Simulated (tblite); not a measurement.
**Frequency calculation of C4H9AlCl**

The run: frequency calculation of C4H9AlCl, multiplicity 2. Method and program: GFN2-xTB harmonic vibrations, gas phase (tblite 0.8.0).

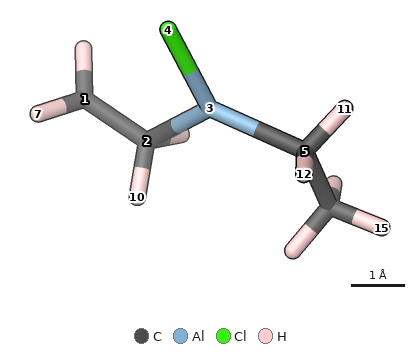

*The structure (stick view, seen at a tilt; atoms are numbered from 1 in the order of the input). Sticks mark near contacts.*

Bond lengths as drawn: Al–C 2.02 to 2.13 Å, Al–Cl 2.04 Å, C–C 1.42 to 1.53 Å and C–H 1.07 to 1.10 Å.

## The input
```
{"job": {"kind": "ir", "xc": "GFN2-xTB", "basis": "xTB"}, "charge": 0, "multiplicity": 2}
C      2.554860    -0.700322     0.644540
C      1.405382    -0.665333    -0.192683
Al    -0.112014     0.444922     0.804427
Cl     0.404670     1.209579     2.619504
C     -1.959622     0.740358     0.035168
C     -2.199471     0.032708    -1.304276
H      3.294665     0.077813     0.606040
H      2.673307    -1.462477     1.392715
H      0.949379    -1.639358    -0.376474
H      1.551451    -0.140303    -1.137910
H     -2.714239     0.402810     0.760546
H     -2.145678     1.817402    -0.086746
H     -2.062982    -1.042758    -1.201467
H     -1.498450     0.386154    -2.058594
H     -3.210550     0.212405    -1.670655
```

The first line tells a small driver script what to run in tblite; the rest is the geometry in Å.

Run on 1 CPU thread, shared host.

Launched with:
```bash
OMP_NUM_THREADS=1 python <driver script> task.json out
```

## What the program printed
```
mode    cm-1     km/mol
  1      40.1      0.64
  2      57.8      0.80
  3      62.2      0.06
  4      90.3      0.72
  5     118.1      0.26
  6     175.3      2.19
  7     177.8      7.98
  8     213.4     13.18
  9     351.2      2.22
 10     362.4      6.51
 11     523.9     18.59
 12     541.4    130.29
 13     579.8     37.75
 14     606.5    110.96
 15     652.9     20.12
 16     865.4      0.62
 17     901.9      0.17
 18     924.8     61.06
 19     967.8     18.87
 20    1041.3      8.01
 21    1175.9      0.15
 22    1187.2     46.41
 23    1211.0     21.26
 24    1211.8      6.17
 25    1393.3      2.80
 26    1408.1      0.35
 27    1451.6      4.34
 28    1455.8      6.10
 29    1503.0      2.64
 30    1503.2      0.95
 31    2857.0     23.65
 32    2877.6     46.27
 33    2938.1     11.93
 34    2938.9      9.47
 35    2992.0     66.12
 36    3008.9     36.93
 37    3017.8     22.34
 38    3113.4     12.54
 39    3148.8     26.56
ZPE 296.958  H(298)-E 326.795  G(298)-E 202.171 kJ/mol  S 417.99 J/(mol K)
```

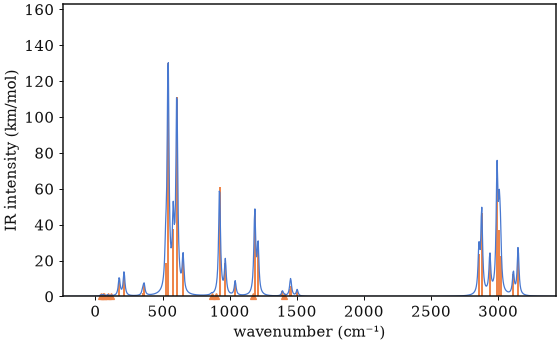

*Harmonic infrared spectrum, unscaled: sticks (degenerate modes added up, dark ones marked on the axis) with a Lorentzian envelope of 16 cm⁻¹ full width, scaled to the tallest stick.*

39 modes from 40 to 3149 cm⁻¹, none imaginary. The strongest line is at 541 cm⁻¹ (130 km/mol).

## Summary

```csv
quantity,value
outcome,converged
total energy,−509.8137 eV
zero-point energy,70.9740 kcal/mol
wall time,1.1 s
peak memory,0.61 GiB
```

Hardware used: one thread of Arm Neoverse N1. The machine was shared with other jobs.
